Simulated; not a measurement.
# Layer-resolved density of states of Br/Co(0001)

The density of states of Br/Co(0001), projected onto the atoms of each layer (PBE, 6 × 6 k-points in the plane). Symbols along the top name the layers, the dashed line is the Fermi level. The brightest or darkest 1 % of values share one colour.

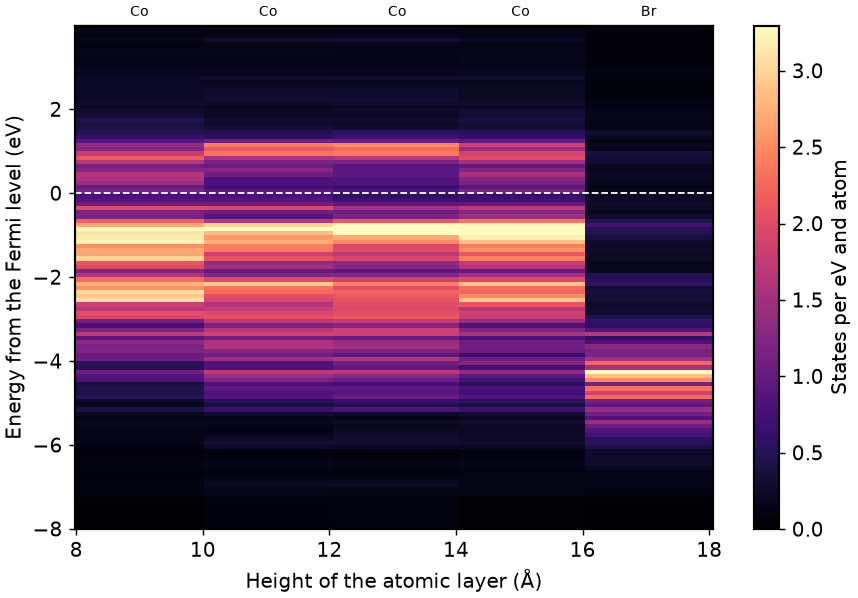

The filled Br states in this window gather around −4.5 eV: 52 % of them lie within 0.75 eV of it. Within 1 eV of the Fermi level the Co layers at 9.0 and 15.0 Å have the most states, 1.67 per eV and atom, and the Br layer at 17.0 Å (one atom a cell, where full layers have four) the fewest, 0.29. There is one Br atom to 21.8 Å² of surface. Br sits on the upper face alone, in fcc hollows; whether it would rather sit elsewhere isn't told here. The lower face is bare.

Unless a measurement is named, the values are calculated.

Cost of the run (relaxation of atoms and DOS, PBE, spin-polarised, Co16Br, 17 atoms, k-mesh 6×6×1, cutoff 420 eV): 3.5 min of wall time on 4 threads of Intel Xeon Platinum 8375C at 2.90GHz (Ice Lake), shared host.
